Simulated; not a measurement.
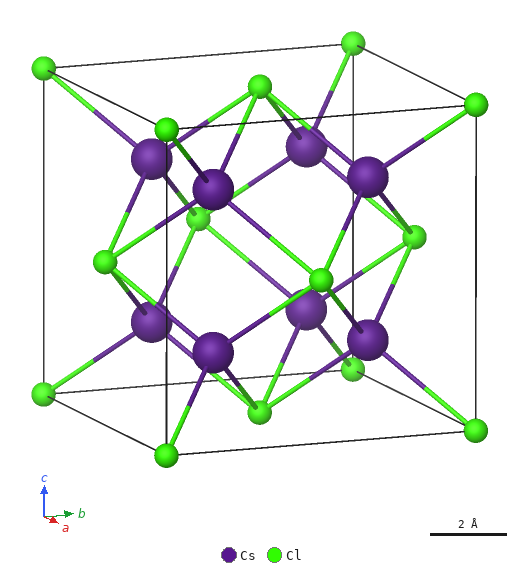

This is the input geometry for a relaxation of solid Cs₂Cl (a generated structure, set up in R-3m). The picture is a ball-and-stick view of the conventional cell (4 times the calculation's cell), seen slightly off an axis. Lengths and directions refer to the drawn axes.

All numbers below come from DFT PBE, scalar-relativistic, plane waves, PAW; settings changed.

Input
```yaml
crystal:
  lattice:
    - [3.1052654512, 1.7928258441, 5.0876622897]
    - [-3.1052654512, 1.7928258441, 5.0876622897]
    - [0.0, -3.5856516883, 5.0876622897]
  atoms:
    - { symbol: Cs, position: [0.2500924215, 0.2500924215, 0.2500924215] }
    - { symbol: Cs, position: [0.7499075785, 0.7499075785, 0.7499075785] }
    - { symbol: Cl, position: [0.0, 0.0, 0.0] }
basis:
  ecutwfc: 420
kpoints:
  mp_grid: { grid: [9, 9, 9] }
hamiltonian:
  xc: pbe
scf:
  occupations: { method: tetrahedron }
  lower_state_search: light
  n_extra_bands: 16
output:
  forces: true
  eigenvalues: true
  stress: true
relax:
  adjacent_minimum: "off"
  f_tol: 0.01
  max_steps: 80
  cell: { stress_tol: 0.05 }
```

Command:
```bash
dft run input.yaml --threads 1 --pin off --max-ram 2048MiB --backend cpu --events-out ev --progress --plain --runs-dir out
```

**Predict the outcome.**

Over 2 accepted moves (3 points after the start) the energy falls by 0.3 meV per cell of the calculation. The largest force component goes from 0.0002 to 0.00028 eV/Å. The pressure goes from 0.07 to 0.00 GPa. The SCF was repeated once at an unchanged geometry on a basis and grid sized afresh for the cell, which shifted the energy by less than 0.05 meV per cell of the calculation at most. The atoms keep their places relative to the cell (all moves are under 0.005 Å). The drawn cell changes as follows: a = b = c 8.793 → 8.837 Å (+0.5 %); the volume changes by +1.5 %. Near-neighbour distances that change, for instance: Cs1–Cl3 3.817 → 3.838 Å, Cs1–Cl3 (another image) 3.804 → 3.823 Å. The space group stays R-3m (No. 166).

History of the run:

```tsv
step	E − E(0), meV/atom	largest force component, eV/Å	pressure, GPa	volume, Å³/atom	note
0	0.00	0.0002	0.07	56.648	
1	-0.04	0.0003	0.06	56.788	
2	-0.11	0.0003	0.00	57.506	
3	-0.12	0.0003	0.00	57.506	same geometry, new basis
```

Final geometry:

```
CELL_PARAMETERS angstrom
3.12025 1.80148 5.11521
-3.12025 1.80148 5.11521
0.00000 -3.60295 5.11521
ATOMIC_POSITIONS crystal
Cs 0.25013 0.25013 0.25013
Cs 0.74987 0.74987 0.74987
Cl 0.00000 0.00000 0.00000
```

Run time: the run behind this (3 atoms in its input) took 82 s of wall time on one thread of Arm Neoverse V1, with a peak memory of 0.64 GiB. The host was shared with other jobs. The program was a development build.
